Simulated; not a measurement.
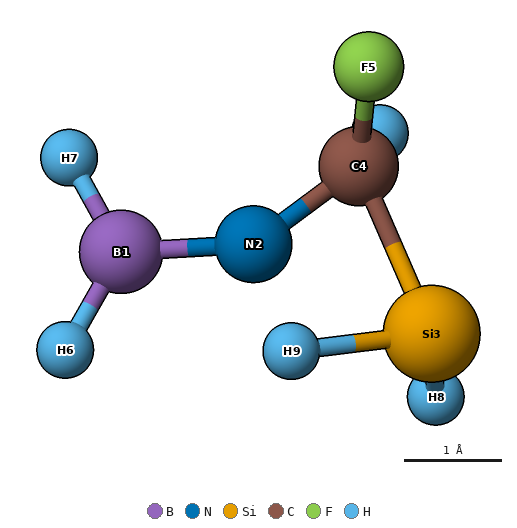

**Figure 1.** The structure as given in the input (ball-and-stick view, seen on its broad side; atoms are numbered from 1 in the order of the input). Bond lengths as drawn: B–H 1.19 Å, B–N 1.39 Å, C–F 1.37 Å, C–H 1.09 Å, C–N 1.36 Å, C–Si 1.95 Å and H–Si 1.51 to 1.58 Å.

## Molecular dynamics, with input and output: CH$_{5}$BFNSi (part 1 of 5)

CH$_{5}$BFNSi, computed with RKS CAM-B3LYP-D4/6-31G*.

It belongs to a series of runs on one base structure; here: dynamics from the highest image of the converged band. Figures and captions count atoms from 1; the log counts them from 0 in places.

## Input
```yaml
crystal:
  periodic: [false, false, false]
  atoms:
    - { symbol: B, position_ang: [0.345922, 1.382649, 0.772229] }
    - { symbol: "N", position_ang: [0.192623, 0.178, 0.092861] }
    - { symbol: Si, position_ang: [-0.078021, -1.893142, 0.105547] }
    - { symbol: C, position_ang: [-0.175756, -0.368513, -1.098514] }
    - { symbol: F, position_ang: [0.728455, -0.266421, -2.120423] }
    - { symbol: H, position_ang: [0.663185, 1.371049, 1.921505] }
    - { symbol: H, position_ang: [0.151251, 2.387534, 0.1558] }
    - { symbol: H, position_ang: [-1.438581, -1.827162, 0.752077] }
    - { symbol: H, position_ang: [0.874796, -0.892814, 0.863754] }
    - { symbol: H, position_ang: [-1.180775, -0.122379, -1.441936] }
basis:
  gaussian: { orbitals: "6-31G*" }
hamiltonian:
  xc: cam_b3lyp
  dispersion: d4
md:
  timestep: 0.5
  n_steps: 200
  ensemble: nve
  temperature: 100.0
  initial_velocities: maxwell_boltzmann
  seed: 9651
```

Run on 2 threads of AMD EPYC (Zen 5), 16 GiB of memory available, shared host.

Launched with:
```bash
dft run input.yaml --threads 2 --pin off --max-ram 3072MiB --backend cpu --events-out ev --progress --plain --runs-dir out
```

## The program's output
```
Engine: dft, x86_64-unknown-linux-gnu
Functional definition: CAM-B3LYP
  parameter alpha = 0.19
  parameter beta = 0.46
  parameter omega = 0.33/bohr
  parameter ac = 0.81
  exchange = (1 - alpha - beta)*b88_x + beta*b88_x_sr(omega) + alpha*exact_x + beta*exact_x_lr(omega)
  correlation = (1 - ac)*vwn5_c + ac*lyp_c
970 factors; integrals over basis functions are off by at most 5.7e-4 eV
322 factors; integrals over basis functions are off by at most 1.8e-6 eV
mean field evaluation 1: about -13869.5263 eV, gradient 4.3e1 eV
mean field evaluation 2: about -13864.5511 eV, gradient 6.3e1 eV
mean field evaluation 4: about -13873.4038 eV, gradient 4.2e0 eV
mean field evaluation 8: about -13873.4509 eV, gradient 2.1e-1 eV
mean field evaluation 16: about -13873.4512 eV, gradient 1.7e-4 eV
mean field -13873.45118763 eV, -509.8399273823 hartree, gradient 4.3e-5 eV, S^2 0.000000; 0 other end points of the search recorded, 0 dependent functions left out
the calculation of the forces begins
reference -13873.45130157 eV, -509.8399315696 hartree; 23, 23 occupied and 66, 66 virtual orbitals, 970 factors
md step     0: t =     0.00 fs  T =   100.0 K  F+E_penalty+E_count = -13873.62455524 eV  E_kin = 0.103408 eV  conserved = -13873.52114724 eV  (29 SCF iters)
these checks for a lower state are left out or cut short: starts, cluster_reference, orbital_swaps, neighbouring_geometries, increment
970 factors; integrals over basis functions are off by at most 5.7e-4 eV
322 factors; integrals over basis functions are off by at most 1.8e-6 eV
mean field -13873.44845800 eV, -509.8398270706 hartree, gradient 1.7e-5 eV, S^2 0.000000; 0 other end points of the search recorded, 0 dependent functions left out
the calculation of the forces begins
reference -13873.44857199 eV, -509.8398312595 hartree; 23, 23 occupied and 66, 66 virtual orbitals, 970 factors
md step     1: t =     0.50 fs  T =    97.5 K  F+E_penalty+E_count = -13873.62189347 eV  E_kin = 0.100795 eV  conserved = -13873.52109889 eV  (27 SCF iters)
[... from here on the SCF iterations and repeated set-up lines of each step are left out, up to the last step ...]
md step     2: t =     1.00 fs  T =    90.5 K  F+E_penalty+E_count = -13873.61460865 eV  E_kin = 0.093619 eV  conserved = -13873.52099009 eV  (27 SCF iters)
md step     3: t =     1.50 fs  T =    80.8 K  F+E_penalty+E_count = -13873.60437638 eV  E_kin = 0.083525 eV  conserved = -13873.52085162 eV  (26 SCF iters)
md step     4: t =     2.00 fs  T =    70.2 K  F+E_penalty+E_count = -13873.59335249 eV  E_kin = 0.072633 eV  conserved = -13873.52071984 eV  (26 SCF iters)
md step     5: t =     2.50 fs  T =    60.9 K  F+E_penalty+E_count = -13873.58360121 eV  E_kin = 0.062975 eV  conserved = -13873.52062636 eV  (26 SCF iters)
md step     6: t =     3.00 fs  T =    54.2 K  F+E_penalty+E_count = -13873.57659485 eV  E_kin = 0.056005 eV  conserved = -13873.52058948 eV  (26 SCF iters)
md step     7: t =     3.50 fs  T =    50.6 K  F+E_penalty+E_count = -13873.57292369 eV  E_kin = 0.052314 eV  conserved = -13873.52060960 eV  (27 SCF iters)
md step     8: t =     4.00 fs  T =    49.9 K  F+E_penalty+E_count = -13873.57228074 eV  E_kin = 0.051608 eV  conserved = -13873.52067237 eV  (27 SCF iters)
md step     9: t =     4.50 fs  T =    51.2 K  F+E_penalty+E_count = -13873.57367953 eV  E_kin = 0.052923 eV  conserved = -13873.52075646 eV  (27 SCF iters)
md step    10: t =     5.00 fs  T =    53.1 K  F+E_penalty+E_count = -13873.57579193 eV  E_kin = 0.054952 eV  conserved = -13873.52084039 eV  (27 SCF iters)
md step    11: t =     5.50 fs  T =    54.5 K  F+E_penalty+E_count = -13873.57729167 eV  E_kin = 0.056384 eV  conserved = -13873.52090732 eV  (28 SCF iters)
md step    12: t =     6.00 fs  T =    54.3 K  F+E_penalty+E_count = -13873.57713235 eV  E_kin = 0.056187 eV  conserved = -13873.52094521 eV  (28 SCF iters)
md step    13: t =     6.50 fs  T =    52.0 K  F+E_penalty+E_count = -13873.57474662 eV  E_kin = 0.053801 eV  conserved = -13873.52094595 eV  (28 SCF iters)
md step    14: t =     7.00 fs  T =    47.6 K  F+E_penalty+E_count = -13873.57017265 eV  E_kin = 0.049267 eV  conserved = -13873.52090569 eV  (28 SCF iters)
md step    15: t =     7.50 fs  T =    41.8 K  F+E_penalty+E_count = -13873.56409917 eV  E_kin = 0.043270 eV  conserved = -13873.52082944 eV  (27 SCF iters)
md step    16: t =     8.00 fs  T =    35.8 K  F+E_penalty+E_count = -13873.55777995 eV  E_kin = 0.037048 eV  conserved = -13873.52073175 eV  (27 SCF iters)
md step    17: t =     8.50 fs  T =    31.1 K  F+E_penalty+E_count = -13873.55278251 eV  E_kin = 0.032143 eV  conserved = -13873.52063916 eV  (28 SCF iters)
md step    18: t =     9.00 fs  T =    29.0 K  F+E_penalty+E_count = -13873.55057126 eV  E_kin = 0.029989 eV  conserved = -13873.52058193 eV  (28 SCF iters)
md step    19: t =     9.50 fs  T =    30.4 K  F+E_penalty+E_count = -13873.55204099 eV  E_kin = 0.031459 eV  conserved = -13873.52058217 eV  (28 SCF iters)
md step    20: t =    10.00 fs  T =    35.3 K  F+E_penalty+E_count = -13873.55718924 eV  E_kin = 0.036548 eV  conserved = -13873.52064085 eV  (28 SCF iters)
md step    21: t =    10.50 fs  T =    42.9 K  F+E_penalty+E_count = -13873.56510834 eV  E_kin = 0.044373 eV  conserved = -13873.52073503 eV  (30 SCF iters)
md step    22: t =    11.00 fs  T =    51.7 K  F+E_penalty+E_count = -13873.57433738 eV  E_kin = 0.053510 eV  conserved = -13873.52082754 eV  (28 SCF iters)
md step    23: t =    11.50 fs  T =    60.5 K  F+E_penalty+E_count = -13873.58342843 eV  E_kin = 0.062544 eV  conserved = -13873.52088442 eV  (29 SCF iters)
md step    24: t =    12.00 fs  T =    68.3 K  F+E_penalty+E_count = -13873.59146722 eV  E_kin = 0.070578 eV  conserved = -13873.52088913 eV  (28 SCF iters)
md step    25: t =    12.50 fs  T =    74.9 K  F+E_penalty+E_count = -13873.59832942 eV  E_kin = 0.077482 eV  conserved = -13873.52084743 eV  (28 SCF iters)
md step    26: t =    13.00 fs  T =    81.1 K  F+E_penalty+E_count = -13873.60460863 eV  E_kin = 0.083830 eV  conserved = -13873.52077889 eV  (27 SCF iters)
md step    27: t =    13.50 fs  T =    87.6 K  F+E_penalty+E_count = -13873.61133208 eV  E_kin = 0.090628 eV  conserved = -13873.52070358 eV  (28 SCF iters)
md step    28: t =    14.00 fs  T =    95.8 K  F+E_penalty+E_count = -13873.61965853 eV  E_kin = 0.099026 eV  conserved = -13873.52063262 eV  (28 SCF iters)
md step    29: t =    14.50 fs  T =   106.5 K  F+E_penalty+E_count = -13873.63070788 eV  E_kin = 0.110142 eV  conserved = -13873.52056593 eV  (33 SCF iters)
md step    30: t =    15.00 fs  T =   120.9 K  F+E_penalty+E_count = -13873.64555407 eV  E_kin = 0.125056 eV  conserved = -13873.52049804 eV  (33 SCF iters)
md step    31: t =    15.50 fs  T =   140.1 K  F+E_penalty+E_count = -13873.66530229 eV  E_kin = 0.144876 eV  conserved = -13873.52042666 eV  (32 SCF iters)
md step    32: t =    16.00 fs  T =   165.1 K  F+E_penalty+E_count = -13873.69112841 eV  E_kin = 0.170770 eV  conserved = -13873.52035868 eV  (32 SCF iters)
md step    33: t =    16.50 fs  T =   197.2 K  F+E_penalty+E_count = -13873.72418524 eV  E_kin = 0.203871 eV  conserved = -13873.52031445 eV  (32 SCF iters)
md step    34: t =    17.00 fs  T =   236.9 K  F+E_penalty+E_count = -13873.76531896 eV  E_kin = 0.244990 eV  conserved = -13873.52032891 eV  (33 SCF iters)
md step    35: t =    17.50 fs  T =   284.4 K  F+E_penalty+E_count = -13873.81457256 eV  E_kin = 0.294116 eV  conserved = -13873.52045622 eV  (33 SCF iters, 3 dispersion substeps)
md step    36: t =    18.00 fs  T =   338.2 K  F+E_penalty+E_count = -13873.87044317 eV  E_kin = 0.349675 eV  conserved = -13873.52076863 eV  (33 SCF iters, 3 dispersion substeps)
md step    37: t =    18.50 fs  T =   394.1 K  F+E_penalty+E_count = -13873.92890967 eV  E_kin = 0.407564 eV  conserved = -13873.52134523 eV  (32 SCF iters, 3 dispersion substeps)
md step    38: t =    19.00 fs  T =   445.0 K  F+E_penalty+E_count = -13873.98242321 eV  E_kin = 0.460191 eV  conserved = -13873.52223245 eV  (33 SCF iters, 3 dispersion substeps)
md step    39: t =    19.50 fs  T =   479.9 K  F+E_penalty+E_count = -13874.01954146 eV  E_kin = 0.496208 eV  conserved = -13873.52333376 eV  (33 SCF iters, 3 dispersion substeps)
md step    40: t =    20.00 fs  T =   486.0 K  F+E_penalty+E_count = -13874.02680813 eV  E_kin = 0.502560 eV  conserved = -13873.52424801 eV  (33 SCF iters, 3 dispersion substeps)
md step    41: t =    20.50 fs  T =   455.3 K  F+E_penalty+E_count = -13873.99504475 eV  E_kin = 0.470829 eV  conserved = -13873.52421569 eV  (29 SCF iters, 3 dispersion substeps)
md step    42: t =    21.00 fs  T =   394.2 K  F+E_penalty+E_count = -13873.93016865 eV  E_kin = 0.407602 eV  conserved = -13873.52256675 eV  (33 SCF iters, 3 dispersion substeps)
md step    43: t =    21.50 fs  T =   330.2 K  F+E_penalty+E_count = -13873.86126863 eV  E_kin = 0.341460 eV  conserved = -13873.51980864 eV  (32 SCF iters, 3 dispersion substeps)
md step    44: t =    22.00 fs  T =   302.8 K  F+E_penalty+E_count = -13873.83112415 eV  E_kin = 0.313075 eV  conserved = -13873.51804932 eV  (32 SCF iters, 3 dispersion substeps)
md step    45: t =    22.50 fs  T =   335.2 K  F+E_penalty+E_count = -13873.86568435 eV  E_kin = 0.346647 eV  conserved = -13873.51903731 eV  (32 SCF iters, 3 dispersion substeps)
md step    46: t =    23.00 fs  T =   414.1 K  F+E_penalty+E_count = -13873.95015019 eV  E_kin = 0.428240 eV  conserved = -13873.52191001 eV  (33 SCF iters, 3 dispersion substeps)
md step    47: t =    23.50 fs  T =   499.6 K  F+E_penalty+E_count = -13874.04093881 eV  E_kin = 0.516605 eV  conserved = -13873.52433426 eV  (32 SCF iters, 3 dispersion substeps)
md step    48: t =    24.00 fs  T =   554.8 K  F+E_penalty+E_count = -13874.09881625 eV  E_kin = 0.573736 eV  conserved = -13873.52508051 eV  (33 SCF iters, 3 dispersion substeps)
md step    49: t =    24.50 fs  T =   564.7 K  F+E_penalty+E_count = -13874.10837691 eV  E_kin = 0.583924 eV  conserved = -13873.52445301 eV  (33 SCF iters, 3 dispersion substeps)
md step    50: t =    25.00 fs  T =   534.1 K  F+E_penalty+E_count = -13874.07559650 eV  E_kin = 0.552353 eV  conserved = -13873.52324384 eV  (33 SCF iters, 3 dispersion substeps)
md step    51: t =    25.50 fs  T =   478.5 K  F+E_penalty+E_count = -13874.01682121 eV  E_kin = 0.494807 eV  conserved = -13873.52201421 eV  (33 SCF iters, 3 dispersion substeps)
md step    52: t =    26.00 fs  T =   414.9 K  F+E_penalty+E_count = -13873.95005217 eV  E_kin = 0.429050 eV  conserved = -13873.52100209 eV  (32 SCF iters, 3 dispersion substeps)
md step    53: t =    26.50 fs  T =   358.3 K  F+E_penalty+E_count = -13873.89076615 eV  E_kin = 0.370508 eV  conserved = -13873.52025790 eV  (33 SCF iters, 3 dispersion substeps)
md step    54: t =    27.00 fs  T =   320.0 K  F+E_penalty+E_count = -13873.85066412 eV  E_kin = 0.330896 eV  conserved = -13873.51976832 eV  (34 SCF iters, 3 dispersion substeps)
md step    55: t =    27.50 fs  T =   307.6 K  F+E_penalty+E_count = -13873.83756272 eV  E_kin = 0.318042 eV  conserved = -13873.51952099 eV  (27 SCF iters, 3 dispersion substeps)
md step    56: t =    28.00 fs  T =   324.8 K  F+E_penalty+E_count = -13873.85541823 eV  E_kin = 0.335889 eV  conserved = -13873.51952891 eV  (27 SCF iters, 3 dispersion substeps)
md step    57: t =    28.50 fs  T =   371.6 K  F+E_penalty+E_count = -13873.90406901 eV  E_kin = 0.384233 eV  conserved = -13873.51983593 eV  (33 SCF iters, 3 dispersion substeps)
md step    58: t =    29.00 fs  T =   443.0 K  F+E_penalty+E_count = -13873.97859762 eV  E_kin = 0.458088 eV  conserved = -13873.52050979 eV  (31 SCF iters, 3 dispersion substeps)
md step    59: t =    29.50 fs  T =   528.8 K  F+E_penalty+E_count = -13874.06845235 eV  E_kin = 0.546843 eV  conserved = -13873.52160957 eV  (32 SCF iters, 3 dispersion substeps)
md step    60: t =    30.00 fs  T =   612.9 K  F+E_penalty+E_count = -13874.15688118 eV  E_kin = 0.633780 eV  conserved = -13873.52310150 eV  (29 SCF iters, 3 dispersion substeps)
md step    61: t =    30.50 fs  T =   674.4 K  F+E_penalty+E_count = -13874.22202925 eV  E_kin = 0.697340 eV  conserved = -13873.52468898 eV  (31 SCF iters, 3 dispersion substeps)
md step    62: t =    31.00 fs  T =   692.9 K  F+E_penalty+E_count = -13874.24215553 eV  E_kin = 0.716533 eV  conserved = -13873.52562217 eV  (31 SCF iters, 3 dispersion substeps)
md step    63: t =    31.50 fs  T =   659.9 K  F+E_penalty+E_count = -13874.20726350 eV  E_kin = 0.682440 eV  conserved = -13873.52482307 eV  (31 SCF iters, 3 dispersion substeps)
md step    64: t =    32.00 fs  T =   592.0 K  F+E_penalty+E_count = -13874.13410229 eV  E_kin = 0.612208 eV  conserved = -13873.52189383 eV  (31 SCF iters, 3 dispersion substeps)
md step    65: t =    32.50 fs  T =   532.7 K  F+E_penalty+E_count = -13874.06935884 eV  E_kin = 0.550823 eV  conserved = -13873.51853614 eV  (31 SCF iters, 3 dispersion substeps)
md step    66: t =    33.00 fs  T =   527.5 K  F+E_penalty+E_count = -13874.06321391 eV  E_kin = 0.545483 eV  conserved = -13873.51773042 eV  (32 SCF iters, 3 dispersion substeps)
md step    67: t =    33.50 fs  T =   587.4 K  F+E_penalty+E_count = -13874.12757235 eV  E_kin = 0.607402 eV  conserved = -13873.52017041 eV  (32 SCF iters, 3 dispersion substeps)
md step    68: t =    34.00 fs  T =   680.0 K  F+E_penalty+E_count = -13874.22649188 eV  E_kin = 0.703130 eV  conserved = -13873.52336153 eV  (31 SCF iters, 3 dispersion substeps)
md step    69: t =    34.50 fs  T =   759.6 K  F+E_penalty+E_count = -13874.31045620 eV  E_kin = 0.785497 eV  conserved = -13873.52495946 eV  (32 SCF iters, 3 dispersion substeps)
md step    70: t =    35.00 fs  T =   799.1 K  F+E_penalty+E_count = -13874.35106715 eV  E_kin = 0.826320 eV  conserved = -13873.52474721 eV  (32 SCF iters, 3 dispersion substeps)
md step    71: t =    35.50 fs  T =   796.3 K  F+E_penalty+E_count = -13874.34702659 eV  E_kin = 0.823389 eV  conserved = -13873.52363717 eV  (32 SCF iters, 3 dispersion substeps)
md step    72: t =    36.00 fs  T =   763.9 K  F+E_penalty+E_count = -13874.31229863 eV  E_kin = 0.789885 eV  conserved = -13873.52241354 eV  (32 SCF iters, 3 dispersion substeps)
md step    73: t =    36.50 fs  T =   718.4 K  F+E_penalty+E_count = -13874.26433721 eV  E_kin = 0.742925 eV  conserved = -13873.52141233 eV  (32 SCF iters, 3 dispersion substeps)
md step    74: t =    37.00 fs  T =   674.6 K  F+E_penalty+E_count = -13874.21831464 eV  E_kin = 0.697628 eV  conserved = -13873.52068662 eV  (32 SCF iters, 3 dispersion substeps)
md step    75: t =    37.50 fs  T =   643.5 K  F+E_penalty+E_count = -13874.18567279 eV  E_kin = 0.665474 eV  conserved = -13873.52019859 eV  (32 SCF iters, 3 dispersion substeps)
md step    76: t =    38.00 fs  T =   632.8 K  F+E_penalty+E_count = -13874.17428986 eV  E_kin = 0.654369 eV  conserved = -13873.51992094 eV  (32 SCF iters, 3 dispersion substeps)
md step    77: t =    38.50 fs  T =   646.8 K  F+E_penalty+E_count = -13874.18868721 eV  E_kin = 0.668816 eV  conserved = -13873.51987079 eV  (32 SCF iters, 3 dispersion substeps)
md step    78: t =    39.00 fs  T =   686.2 K  F+E_penalty+E_count = -13874.22968952 eV  E_kin = 0.709575 eV  conserved = -13873.52011428 eV  (31 SCF iters, 3 dispersion substeps)
md step    79: t =    39.50 fs  T =   747.2 K  F+E_penalty+E_count = -13874.29344113 eV  E_kin = 0.772685 eV  conserved = -13873.52075571 eV  (30 SCF iters, 3 dispersion substeps)
md step    80: t =    40.00 fs  T =   820.1 K  F+E_penalty+E_count = -13874.36999282 eV  E_kin = 0.848099 eV  conserved = -13873.52189430 eV  (32 SCF iters, 3 dispersion substeps)
md step    81: t =    40.50 fs  T =   888.4 K  F+E_penalty+E_count = -13874.44221915 eV  E_kin = 0.918715 eV  conserved = -13873.52350435 eV  (32 SCF iters, 3 dispersion substeps)
md step    82: t =    41.00 fs  T =   930.1 K  F+E_penalty+E_count = -13874.48696446 eV  E_kin = 0.961763 eV  conserved = -13873.52520187 eV  (33 SCF iters, 3 dispersion substeps)
md step    83: t =    41.50 fs  T =   924.3 K  F+E_penalty+E_count = -13874.48178753 eV  E_kin = 0.955783 eV  conserved = -13873.52600433 eV  (33 SCF iters, 3 dispersion substeps)
md step    84: t =    42.00 fs  T =   865.9 K  F+E_penalty+E_count = -13874.42002390 eV  E_kin = 0.895410 eV  conserved = -13873.52461399 eV  (33 SCF iters, 3 dispersion substeps)
md step    85: t =    42.50 fs  T =   780.8 K  F+E_penalty+E_count = -13874.32830447 eV  E_kin = 0.807365 eV  conserved = -13873.52093959 eV  (32 SCF iters, 3 dispersion substeps)
md step    86: t =    43.00 fs  T =   722.1 K  F+E_penalty+E_count = -13874.26433278 eV  E_kin = 0.746674 eV  conserved = -13873.51765892 eV  (33 SCF iters, 3 dispersion substeps)
md step    87: t =    43.50 fs  T =   733.6 K  F+E_penalty+E_count = -13874.27672615 eV  E_kin = 0.758636 eV  conserved = -13873.51809006 eV  (33 SCF iters, 3 dispersion substeps)
md step    88: t =    44.00 fs  T =   809.9 K  F+E_penalty+E_count = -13874.35923242 eV  E_kin = 0.837526 eV  conserved = -13873.52170675 eV  (33 SCF iters, 3 dispersion substeps)
md step    89: t =    44.50 fs  T =   902.1 K  F+E_penalty+E_count = -13874.45782049 eV  E_kin = 0.932886 eV  conserved = -13873.52493402 eV  (33 SCF iters, 3 dispersion substeps)
md step    90: t =    45.00 fs  T =   962.1 K  F+E_penalty+E_count = -13874.52061798 eV  E_kin = 0.994895 eV  conserved = -13873.52572319 eV  (33 SCF iters, 3 dispersion substeps)
md step    91: t =    45.50 fs  T =   972.3 K  F+E_penalty+E_count = -13874.53000248 eV  E_kin = 1.005401 eV  conserved = -13873.52460178 eV  (33 SCF iters, 3 dispersion substeps)
md step    92: t =    46.00 fs  T =   943.2 K  F+E_penalty+E_count = -13874.49822350 eV  E_kin = 0.975369 eV  conserved = -13873.52285493 eV  (33 SCF iters, 3 dispersion substeps)
md step    93: t =    46.50 fs  T =   897.5 K  F+E_penalty+E_count = -13874.44938066 eV  E_kin = 0.928065 eV  conserved = -13873.52131588 eV  (33 SCF iters, 3 dispersion substeps)
md step    94: t =    47.00 fs  T =   856.8 K  F+E_penalty+E_count = -13874.40625213 eV  E_kin = 0.885980 eV  conserved = -13873.52027224 eV  (33 SCF iters, 3 dispersion substeps)
md step    95: t =    47.50 fs  T =   836.7 K  F+E_penalty+E_count = -13874.38495701 eV  E_kin = 0.865233 eV  conserved = -13873.51972388 eV  (33 SCF iters, 3 dispersion substeps)
md step    96: t =    48.00 fs  T =   845.8 K  F+E_penalty+E_count = -13874.39424288 eV  E_kin = 0.874651 eV  conserved = -13873.51959140 eV  (33 SCF iters, 3 dispersion substeps)
md step    97: t =    48.50 fs  T =   886.3 K  F+E_penalty+E_count = -13874.43631428 eV  E_kin = 0.916492 eV  conserved = -13873.51982254 eV  (34 SCF iters, 3 dispersion substeps)
md step    98: t =    49.00 fs  T =   954.5 K  F+E_penalty+E_count = -13874.50749428 eV  E_kin = 0.987061 eV  conserved = -13873.52043351 eV  (30 SCF iters, 3 dispersion substeps)
md step    99: t =    49.50 fs  T =  1041.1 K  F+E_penalty+E_count = -13874.59805465 eV  E_kin = 1.076557 eV  conserved = -13873.52149788 eV  (33 SCF iters, 3 dispersion substeps)
md step   100: t =    50.00 fs  T =  1129.9 K  F+E_penalty+E_count = -13874.69142369 eV  E_kin = 1.168361 eV  conserved = -13873.52306307 eV  (33 SCF iters, 3 dispersion substeps)
md step   101: t =    50.50 fs  T =  1198.4 K  F+E_penalty+E_count = -13874.76415431 eV  E_kin = 1.239209 eV  conserved = -13873.52494558 eV  (33 SCF iters, 3 dispersion substeps)
md step   102: t =    51.00 fs  T =  1221.7 K  F+E_penalty+E_count = -13874.78975880 eV  E_kin = 1.263338 eV  conserved = -13873.52642087 eV  (34 SCF iters, 3 dispersion substeps)
md step   103: t =    51.50 fs  T =  1184.1 K  F+E_penalty+E_count = -13874.75056983 eV  E_kin = 1.224432 eV  conserved = -13873.52613781 eV  (34 SCF iters, 3 dispersion substeps)
md step   104: t =    52.00 fs  T =  1096.8 K  F+E_penalty+E_count = -13874.65729504 eV  E_kin = 1.134177 eV  conserved = -13873.52311795 eV  (33 SCF iters, 3 dispersion substeps)
```

The CAM-B3LYP-D4/6-31G* dynamics run behind this (10 atoms in its input) needed 3.7 min of wall time on 2 threads of AMD EPYC 9R45 (Zen 5). The machine was shared with other jobs. The program was a development build.
